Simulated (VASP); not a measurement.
# Geometry relaxation, with input and output: BeCdO2 (part 1 of 6)

System: BeCdO2 (P4/nmm, 8 atoms in the cell).
Method: Kohn-Sham DFT of a periodic cell, PBE, VASP PAW PBE potentials, recommended, no spin polarisation (VASP 6.6.1).

The structure was built on a prototype by a generator; it need not be a known phase. The run did not end well.

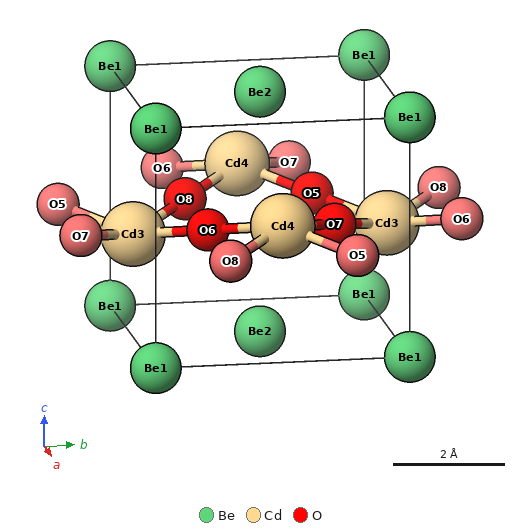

Figure 1. The starting structure (ball-and-stick view of the cell of the calculation, seen slightly off an axis; neighbours outside the cell are drawn fainter; atoms are numbered from 1 in the order of the input).

**INCAR**
```
SYSTEM = BeCdO2
PREC = Normal
ENCUT = 520
EDIFF = 1E-4
ISMEAR = 0
SIGMA = 0.15
LREAL = .FALSE.
LASPH = .TRUE.
NELM = 60
ALGO = Fast
ISIF = 3
LWAVE = .FALSE.
LCHARG = .FALSE.
GGA = PE
IBRION = 2
NSW = 24
EDIFFG = -0.08
```

**KPOINTS**
```
Automatic mesh
0
G
  3 3 3
  0 0 0
```

**POSCAR**
```
BeCdO2
1.0
    4.6527438600      0.0000000000      0.0000000000
    0.0000000000      4.6527438600      0.0000000000
    0.0000000000      0.0000000000      4.4565594100
Be Cd O
2 2 4
Direct
    0.0000000000      0.0000000000      0.0000000000
    0.5000000000      0.5000000000      0.0000000000
    0.5000000000      0.0000000000      0.4294908400
    0.0000000000      0.5000000000      0.5705091600
    0.2500000000      0.7500000000      0.5000000000
    0.7500000000      0.2500000000      0.5000000000
    0.7500000000      0.7500000000      0.5000000000
    0.2500000000      0.2500000000      0.5000000000
```

Hardware: 1 thread of Intel Xeon @ 2.50GHz (Skylake/Cascade Lake), 64 GiB of memory available, shared host.

Run as:
```bash
cat potpaw_PBE.64/Be/POTCAR potpaw_PBE.64/Cd/POTCAR potpaw_PBE.64/O/POTCAR > POTCAR
mpirun -np 1 vasp_std > vasp.out
```

**OSZICAR**
```
N       E                     dE             d eps       ncg     rms          rms(c)
DAV:   1     0.459827911751E+03    0.45983E+03   -0.28829E+04   372   0.165E+03
DAV:   2     0.229141365572E+02   -0.43691E+03   -0.42098E+03   414   0.420E+02
DAV:   3    -0.167219146283E+02   -0.39636E+02   -0.39099E+02   466   0.134E+02
DAV:   4    -0.174030468672E+02   -0.68113E+00   -0.68055E+00   395   0.184E+01
DAV:   5    -0.174148457694E+02   -0.11799E-01   -0.11797E-01   480   0.207E+00    0.930E+01
RMM:   6    -0.611866451698E+01    0.11296E+02   -0.46694E+01   375   0.369E+01    0.518E+01
RMM:   7    -0.565486397923E+01    0.46380E+00   -0.36822E+00   372   0.112E+01    0.345E+01
RMM:   8    -0.555472370404E+01    0.10014E+00   -0.22021E+00   392   0.788E+00    0.138E+01
RMM:   9    -0.540159275963E+01    0.15313E+00   -0.26110E-01   373   0.357E+00    0.104E+00
RMM:  10    -0.540206538062E+01   -0.47262E-03   -0.80838E-02   380   0.139E+00    0.550E-01
RMM:  11    -0.540167668084E+01    0.38870E-03   -0.21273E-02   398   0.706E-01    0.217E-01
RMM:  12    -0.540144885542E+01    0.22783E-03   -0.36756E-03   350   0.250E-01    0.680E-02
RMM:  13    -0.540145187640E+01   -0.30210E-05   -0.98178E-04   315   0.130E-01
   1 F= -.54014519E+01 E0= -.53699483E+01  d E =-.540145E+01
       N       E                     dE             d eps       ncg     rms          rms(c)
DAV:   1    -0.248892554778E+03   -0.24349E+03   -0.12190E+04   380   0.575E+02    0.235E+02
RMM:   2    -0.702621184074E+02    0.17863E+03   -0.68101E+02   385   0.171E+02    0.122E+02
RMM:   3    -0.289803215039E+02    0.41282E+02   -0.11781E+02   385   0.729E+01    0.128E+02
RMM:   4    -0.313035407149E+02   -0.23232E+01   -0.53206E+01   411   0.347E+01    0.978E+01
RMM:   5    -0.119601270061E+02    0.19343E+02   -0.30933E+01   384   0.287E+01    0.257E+01
RMM:   6    -0.186621796327E+01    0.10094E+02   -0.51356E+01   424   0.268E+01    0.113E+01
RMM:   7    -0.130342562967E+01    0.56279E+00   -0.38268E+00   401   0.688E+00    0.819E+00
RMM:   8    -0.769887249667E+00    0.53354E+00   -0.15000E+00   379   0.490E+00    0.313E+00
RMM:   9    -0.868170932834E+00   -0.98284E-01   -0.44159E-01   416   0.231E+00    0.170E+00
RMM:  10    -0.910179479621E+00   -0.42009E-01   -0.12729E-01   419   0.104E+00    0.781E-01
RMM:  11    -0.922196788373E+00   -0.12017E-01   -0.69475E-02   424   0.589E-01    0.606E-01
RMM:  12    -0.919585954556E+00    0.26108E-02   -0.27254E-02   438   0.458E-01    0.268E-01
RMM:  13    -0.920193163272E+00   -0.60721E-03   -0.64679E-03   426   0.187E-01    0.174E-01
RMM:  14    -0.920381316841E+00   -0.18815E-03   -0.31260E-03   335   0.194E-01    0.169E-01
RMM:  15    -0.919945169408E+00    0.43615E-03   -0.58594E-04   295   0.959E-02    0.328E-02
RMM:  16    -0.919965834712E+00   -0.20665E-04   -0.20978E-04   241   0.445E-02
   2 F= -.91996583E+00 E0= -.85353820E+00  d E =0.448149E+01
       N       E                     dE             d eps       ncg     rms          rms(c)
DAV:   1    -0.146017921124E+03   -0.14510E+03   -0.31188E+03   395   0.375E+02    0.866E+01
RMM:   2    -0.418313082296E+02    0.10419E+03   -0.47017E+02   378   0.147E+02    0.547E+01
RMM:   3    -0.280640879786E+02    0.13767E+02   -0.73744E+01   375   0.614E+01    0.148E+01
RMM:   4    -0.238169643170E+02    0.42471E+01   -0.10332E+01   379   0.185E+01    0.107E+01
RMM:   5    -0.227779926853E+02    0.10390E+01   -0.64814E+00   384   0.114E+01    0.817E+00
RMM:   6    -0.227177305553E+02    0.60262E-01   -0.11702E+00   402   0.450E+00    0.704E+00
RMM:   7    -0.223296264115E+02    0.38810E+00   -0.87925E-01   393   0.385E+00    0.401E+00
RMM:   8    -0.223333820640E+02   -0.37557E-02   -0.12468E-01   375   0.183E+00    0.206E+00
RMM:   9    -0.223257422519E+02    0.76398E-02   -0.52361E-02   409   0.835E-01    0.768E-01
RMM:  10    -0.223241414259E+02    0.16008E-02   -0.16459E-02   408   0.546E-01    0.701E-01
RMM:  11    -0.223238246975E+02    0.31673E-03   -0.62503E-03   417   0.313E-01    0.308E-01
RMM:  12    -0.223232690708E+02    0.55563E-03   -0.15514E-03   372   0.174E-01    0.223E-01
RMM:  13    -0.223232613248E+02    0.77460E-05   -0.72807E-04   303   0.136E-01
   3 F= -.22323261E+02 E0= -.22293444E+02  d E =-.169218E+02
       N       E                     dE             d eps       ncg     rms          rms(c)
DAV:   1    -0.238998532134E+02   -0.15766E+01   -0.30328E+01   452   0.450E+01    0.812E+00
RMM:   2    -0.230688035791E+02    0.83105E+00   -0.54781E+00   374   0.154E+01    0.582E+00
RMM:   3    -0.227605004985E+02    0.30830E+00   -0.34110E-01   373   0.371E+00    0.193E+00
RMM:   4    -0.227266451054E+02    0.33855E-01   -0.13122E-01   375   0.244E+00    0.182E+00
RMM:   5    -0.227275868240E+02   -0.94172E-03   -0.16777E-02   402   0.621E-01    0.164E+00
RMM:   6    -0.227229363713E+02    0.46505E-02   -0.13451E-02   376   0.657E-01    0.954E-01
RMM:   7    -0.227227229922E+02    0.21338E-03   -0.76490E-03   385   0.400E-01    0.529E-01
RMM:   8    -0.227223552343E+02    0.36776E-03   -0.11545E-03   346   0.187E-01    0.498E-01
RMM:   9    -0.227221385551E+02    0.21668E-03   -0.68524E-04   333   0.166E-01    0.228E-01
RMM:  10    -0.227221255279E+02    0.13027E-04   -0.14053E-04   210   0.608E-02
   4 F= -.22722126E+02 E0= -.22700212E+02  d E =-.173207E+02
       N       E                     dE             d eps       ncg     rms          rms(c)
DAV:   1    -0.237581511646E+02   -0.10360E+01   -0.24558E+01   403   0.417E+01    0.715E+00
RMM:   2    -0.230642719432E+02    0.69388E+00   -0.41126E+00   373   0.137E+01    0.525E+00
RMM:   3    -0.228701380062E+02    0.19413E+00   -0.24069E-01   373   0.315E+00    0.206E+00
RMM:   4    -0.228411226214E+02    0.29015E-01   -0.10047E-01   374   0.215E+00    0.172E+00
RMM:   5    -0.228428537263E+02   -0.17311E-02   -0.11605E-02   392   0.541E-01    0.166E+00
RMM:   6    -0.228423291101E+02    0.52462E-03   -0.21145E-03   390   0.202E-01    0.191E+00
RMM:   7    -0.228570958725E+02   -0.14767E-01   -0.67659E-02   587   0.129E+00    0.291E+00
RMM:   8    -0.228479740723E+02    0.91218E-02   -0.55929E-03   422   0.413E-01    0.260E+00
RMM:   9    -0.228381364742E+02    0.98376E-02   -0.18254E-02   490   0.624E-01    0.112E+00
RMM:  10    -0.228379838726E+02    0.15260E-03   -0.32659E-04   242   0.980E-02    0.961E-01
RMM:  11    -0.228368323002E+02    0.11516E-02   -0.37526E-03   423   0.282E-01    0.164E-01
RMM:  12    -0.228368134427E+02    0.18858E-04   -0.20909E-04   211   0.749E-02
   5 F= -.22836813E+02 E0= -.22820008E+02  d E =-.174354E+02
       N       E                     dE             d eps       ncg     rms          rms(c)
DAV:   1    -0.228639012217E+02   -0.27069E-01   -0.78523E-01   424   0.768E+00    0.133E+00
RMM:   2    -0.228436338565E+02    0.20267E-01   -0.12656E-01   373   0.246E+00    0.960E-01
RMM:   3    -0.228361552429E+02    0.74786E-02   -0.81346E-03   373   0.544E-01    0.551E-01
RMM:   4    -0.228355141895E+02    0.64105E-03   -0.15475E-03   386   0.205E-01    0.370E-01
RMM:   5    -0.228351380356E+02    0.37615E-03   -0.56710E-04   313   0.134E-01    0.205E-02
RMM:   6    -0.228351425517E+02   -0.45161E-05   -0.64784E-05   199   0.466E-02
   6 F= -.22835143E+02 E0= -.22818035E+02  d E =-.174337E+02
       N       E                     dE             d eps       ncg     rms          rms(c)
DAV:   1    -0.335248477348E+02   -0.10690E+02   -0.26880E+02   386   0.120E+02    0.218E+01
RMM:   2    -0.273479016073E+02    0.61769E+01   -0.35094E+01   372   0.356E+01    0.107E+01
RMM:   3    -0.253868570781E+02    0.19610E+01   -0.20189E+00   372   0.935E+00    0.427E+00
RMM:   4    -0.251651392863E+02    0.22172E+00   -0.20254E+00   375   0.707E+00    0.363E+00
RMM:   5    -0.249732827257E+02    0.19186E+00   -0.21587E-01   372   0.260E+00    0.188E+00
RMM:   6    -0.249487540791E+02    0.24529E-01   -0.49791E-01   392   0.310E+00    0.998E-01
RMM:   7    -0.249352682172E+02    0.13486E-01   -0.42520E-02   372   0.109E+00    0.442E-01
RMM:   8    -0.249362760625E+02   -0.10078E-02   -0.12432E-02   380   0.546E-01    0.137E-01
RMM:   9    -0.249365775021E+02   -0.30144E-03   -0.27823E-03   342   0.183E-01    0.136E-01
RMM:  10    -0.249362682106E+02    0.30929E-03   -0.99824E-04   317   0.138E-01    0.285E-02
RMM:  11    -0.249363050485E+02   -0.36838E-04   -0.51538E-04   280   0.933E-02
   7 F= -.24936305E+02 E0= -.24910094E+02  d E =-.210116E+01
       N       E                     dE             d eps       ncg     rms          rms(c)
DAV:   1    -0.111908049958E+03   -0.86972E+02   -0.37370E+03   372   0.482E+02    0.673E+01
RMM:   2    -0.406407722133E+02    0.71267E+02   -0.21693E+02   379   0.979E+01    0.258E+01
RMM:   3    -0.332618386159E+02    0.73789E+01   -0.44190E+01   378   0.402E+01    0.143E+01
RMM:   4    -0.293750485961E+02    0.38868E+01   -0.66013E+00   375   0.163E+01    0.620E+00
RMM:   5    -0.291996399310E+02    0.17541E+00   -0.31103E+00   382   0.905E+00    0.363E+00
RMM:   6    -0.290079613008E+02    0.19168E+00   -0.71157E-01   377   0.415E+00    0.193E+00
RMM:   7    -0.291161726629E+02   -0.10821E+00   -0.10830E+00   393   0.462E+00    0.218E+00
RMM:   8    -0.290115786843E+02    0.10459E+00   -0.32579E-01   372   0.284E+00    0.492E-01
RMM:   9    -0.290161453347E+02   -0.45667E-02   -0.55637E-02   388   0.108E+00    0.143E-01
RMM:  10    -0.290179346057E+02   -0.17893E-02   -0.15204E-02   379   0.475E-01    0.306E-01
RMM:  11    -0.290166537565E+02    0.12808E-02   -0.67501E-03   370   0.415E-01    0.508E-02
RMM:  12    -0.290167766578E+02   -0.12290E-03   -0.13034E-03   322   0.160E-01    0.767E-02
RMM:  13    -0.290166383194E+02    0.13834E-03   -0.26332E-04   240   0.786E-02    0.230E-02
RMM:  14    -0.290166360120E+02    0.23075E-05   -0.59809E-05   166   0.389E-02
   8 F= -.29016636E+02 E0= -.29008083E+02  d E =-.618149E+01
       N       E                     dE             d eps       ncg     rms          rms(c)
DAV:   1    -0.578361380541E+02   -0.28819E+02   -0.81979E+02   372   0.223E+02    0.618E+01
RMM:   2    -0.320510164265E+02    0.25785E+02   -0.58028E+01   372   0.637E+01    0.198E+01
RMM:   3    -0.301813700771E+02    0.18696E+01   -0.93142E+00   390   0.161E+01    0.139E+01
RMM:   4    -0.290719540590E+02    0.11094E+01   -0.29900E+00   372   0.980E+00    0.942E+00
RMM:   5    -0.288819063177E+02    0.19005E+00   -0.52819E-01   381   0.403E+00    0.428E+00
RMM:   6    -0.288232310604E+02    0.58675E-01   -0.14027E+00   409   0.489E+00    0.185E+00
RMM:   7    -0.287701582587E+02    0.53073E-01   -0.14058E-01   374   0.185E+00    0.959E-01
RMM:   8    -0.287707608097E+02   -0.60255E-03   -0.57756E-02   384   0.111E+00    0.208E-01
RMM:   9    -0.287704966878E+02    0.26412E-03   -0.64230E-03   382   0.503E-01    0.168E-01
RMM:  10    -0.287704966868E+02    0.97771E-09   -0.13033E-03   320   0.171E-01    0.552E-02
RMM:  11    -0.287704764115E+02    0.20275E-04   -0.26112E-04   239   0.704E-02
   9 F= -.28770476E+02 E0= -.28758102E+02  d E =-.593533E+01
       N       E                     dE             d eps       ncg     rms          rms(c)
DAV:   1    -0.337346857327E+02   -0.49642E+01   -0.13705E+02   372   0.883E+01    0.147E+01
RMM:   2    -0.298033752938E+02    0.39313E+01   -0.12129E+01   372   0.230E+01    0.496E+00
RMM:   3    -0.295243249907E+02    0.27905E+00   -0.13840E+00   387   0.622E+00    0.255E+00
RMM:   4    -0.293619043216E+02    0.16242E+00   -0.41963E-01   372   0.363E+00    0.176E+00
RMM:   5    -0.293481997414E+02    0.13705E-01   -0.73256E-02   391   0.148E+00    0.925E-01
RMM:   6    -0.293536206125E+02   -0.54209E-02   -0.21261E-01   412   0.189E+00    0.779E-01
RMM:   7    -0.293436347264E+02    0.99859E-02   -0.13939E-02   367   0.618E-01    0.503E-01
RMM:   8    -0.293396568839E+02    0.39778E-02   -0.27313E-02   394   0.724E-01    0.496E-02
RMM:   9    -0.293398292787E+02   -0.17239E-03   -0.18638E-03   356   0.231E-01    0.529E-02
RMM:  10    -0.293398252854E+02    0.39933E-05   -0.24802E-04   236   0.829E-02
  10 F= -.29339825E+02 E0= -.29331985E+02  d E =-.650468E+01
       N       E                     dE             d eps       ncg     rms          rms(c)
DAV:   1    -0.301975568015E+02   -0.85773E+00   -0.23594E+01   428   0.368E+01    0.646E+00
RMM:   2    -0.294852538367E+02    0.71230E+00   -0.19982E+00   372   0.967E+00    0.217E+00
RMM:   3    -0.294373533798E+02    0.47900E-01   -0.24651E-01   389   0.255E+00    0.110E+00
RMM:   4    -0.294089835039E+02    0.28370E-01   -0.70240E-02   374   0.148E+00    0.793E-01
RMM:   5    -0.294069689089E+02    0.20146E-02   -0.13273E-02   395   0.617E-01    0.413E-01
RMM:   6    -0.294081612655E+02   -0.11924E-02   -0.42318E-02   413   0.835E-01    0.347E-01
RMM:   7    -0.294062341777E+02    0.19271E-02   -0.25861E-03   332   0.268E-01    0.235E-01
RMM:   8    -0.294053689035E+02    0.86527E-03   -0.30337E-03   342   0.244E-01    0.750E-02
RMM:   9    -0.294053620860E+02    0.68175E-05   -0.14811E-03   327   0.156E-01    0.348E-02
RMM:  10    -0.294053588235E+02    0.32625E-05   -0.10764E-04   214   0.674E-02
  11 F= -.29405359E+02 E0= -.29398551E+02  d E =-.657022E+01
       N       E                     dE             d eps       ncg     rms          rms(c)
DAV:   1    -0.591358912368E+02   -0.29731E+02   -0.55828E+02   425   0.214E+02    0.443E+01
RMM:   2    -0.285691560055E+02    0.30567E+02   -0.12933E+02   373   0.818E+01    0.236E+01
RMM:   3    -0.291484881665E+02   -0.57933E+00   -0.19572E+01   379   0.279E+01    0.542E+00
RMM:   4    -0.286346884945E+02    0.51380E+00   -0.21268E+00   381   0.996E+00    0.543E+00
RMM:   5    -0.285560574503E+02    0.78631E-01   -0.20065E+00   380   0.679E+00    0.265E+00
RMM:   6    -0.284314950708E+02    0.12456E+00   -0.17065E-01   375   0.233E+00    0.179E+00
RMM:   7    -0.283933478007E+02    0.38147E-01   -0.30010E-01   385   0.270E+00    0.609E-01
RMM:   8    -0.284029576009E+02   -0.96098E-02   -0.70523E-02   385   0.130E+00    0.549E-01
RMM:   9    -0.283968725672E+02    0.60850E-02   -0.11429E-02   370   0.651E-01    0.228E-01
RMM:  10    -0.283970246197E+02   -0.15205E-03   -0.17842E-02   376   0.616E-01    0.267E-01
RMM:  11    -0.283963509540E+02    0.67367E-03   -0.25118E-03   359   0.308E-01    0.329E-02
RMM:  12    -0.283963847904E+02   -0.33836E-04   -0.47907E-04   264   0.107E-01
  12 F= -.28396385E+02 E0= -.28387960E+02  d E =0.100897E+01
       N       E                     dE             d eps       ncg     rms          rms(c)
DAV:   1    -0.414062111860E+02   -0.13010E+02   -0.25519E+02   407   0.162E+02    0.303E+01
RMM:   2    -0.304228066272E+02    0.10983E+02   -0.37221E+01   372   0.477E+01    0.175E+01
RMM:   3    -0.300389199859E+02    0.38389E+00   -0.37909E+00   397   0.114E+01    0.126E+01
RMM:   4    -0.297972881872E+02    0.24163E+00   -0.17607E+00   373   0.780E+00    0.766E+00
RMM:   5    -0.297896106180E+02    0.76776E-02   -0.22276E-01   386   0.255E+00    0.524E+00
RMM:   6    -0.297095229145E+02    0.80088E-01   -0.10116E+00   457   0.428E+00    0.365E+00
RMM:   7    -0.296813979031E+02    0.28125E-01   -0.49652E-02   372   0.161E+00    0.165E+00
RMM:   8    -0.296752470814E+02    0.61508E-02   -0.22145E-02   374   0.683E-01    0.126E+00
RMM:   9    -0.296765757910E+02   -0.13287E-02   -0.28180E-03   378   0.390E-01    0.440E-01
RMM:  10    -0.296740304735E+02    0.25453E-02   -0.16849E-02   409   0.520E-01    0.109E-01
RMM:  11    -0.296740630262E+02   -0.32553E-04   -0.47511E-04   275   0.124E-01
  13 F= -.29674063E+02 E0= -.29667033E+02  d E =-.268704E+00
       N       E                     dE             d eps       ncg     rms          rms(c)
DAV:   1    -0.296806450328E+02   -0.66146E-02   -0.12120E-01   429   0.336E+00    0.581E-01
RMM:   2    -0.296749089761E+02    0.57361E-02   -0.19558E-02   373   0.105E+00    0.275E-01
RMM:   3    -0.296748389356E+02    0.70040E-04   -0.23393E-03   383   0.258E-01    0.137E-01
RMM:   4    -0.296747278763E+02    0.11106E-03   -0.49809E-04   280   0.125E-01    0.124E-01
RMM:   5    -0.296747342062E+02   -0.63300E-05   -0.95276E-05   202   0.469E-02
  14 F= -.29674734E+02 E0= -.29667639E+02  d E =-.269375E+00
       N       E                     dE             d eps       ncg     rms          rms(c)
DAV:   1    -0.296774144826E+02   -0.26866E-02   -0.60157E-02   402   0.244E+00    0.386E-01
RMM:   2    -0.296745595881E+02    0.28549E-02   -0.99916E-03   372   0.742E-01    0.237E-01
RMM:   3    -0.296745334102E+02    0.26178E-04   -0.12870E-03   347   0.185E-01    0.122E-01
RMM:   4    -0.296744729432E+02    0.60467E-04   -0.31656E-04   244   0.983E-02
  15 F= -.29674473E+02 E0= -.29667374E+02  d E =-.269114E+00
       N       E                     dE             d eps       ncg     rms          rms(c)
DAV:   1    -0.298176080657E+02   -0.14307E+00   -0.30465E+01   372   0.313E+01    0.195E+00
RMM:   2    -0.297592882660E+02    0.58320E-01   -0.20141E-01   372   0.339E+00    0.833E-01
RMM:   3    -0.297429144577E+02    0.16374E-01   -0.36899E-02   373   0.116E+00    0.395E-01
RMM:   4    -0.297393258669E+02    0.35886E-02   -0.80195E-03   372   0.546E-01    0.141E-01
RMM:   5    -0.297392895534E+02    0.36313E-04   -0.14741E-03   354   0.190E-01    0.774E-02
RMM:   6    -0.297393064422E+02   -0.16889E-04   -0.33970E-04   250   0.107E-01
  16 F= -.29739306E+02 E0= -.29732140E+02  d E =-.648335E-01
       N       E                     dE             d eps       ncg     rms          rms(c)
DAV:   1    -0.302350666645E+02   -0.49578E+00   -0.19632E+02   372   0.810E+01    0.484E+00
RMM:   2    -0.299346565523E+02    0.30041E+00   -0.15257E+00   372   0.104E+01    0.220E+00
RMM:   3    -0.298429873927E+02    0.91669E-01   -0.19733E-01   374   0.269E+00    0.110E+00
RMM:   4    -0.298157441566E+02    0.27243E-01   -0.47258E-02   372   0.132E+00    0.573E-01
RMM:   5    -0.298150231817E+02    0.72097E-03   -0.11180E-02   391   0.588E-01    0.228E-01
RMM:   6    -0.298152576234E+02   -0.23444E-03   -0.48431E-03   367   0.321E-01    0.106E-01
RMM:   7    -0.298150578991E+02    0.19972E-03   -0.95686E-04   325   0.180E-01    0.238E-02
RMM:   8    -0.298150810409E+02   -0.23142E-04   -0.24336E-04   232   0.793E-02
  17 F= -.29815081E+02 E0= -.29807340E+02  d E =-.140608E+00
```

Timing: the PBE cell relaxation behind this (8 atoms in its input) lasted 3.7 min of wall time on one MPI rank of Intel Xeon Platinum 8259CL (Skylake/Cascade Lake). The machine was shared with other jobs, which can slow a run.
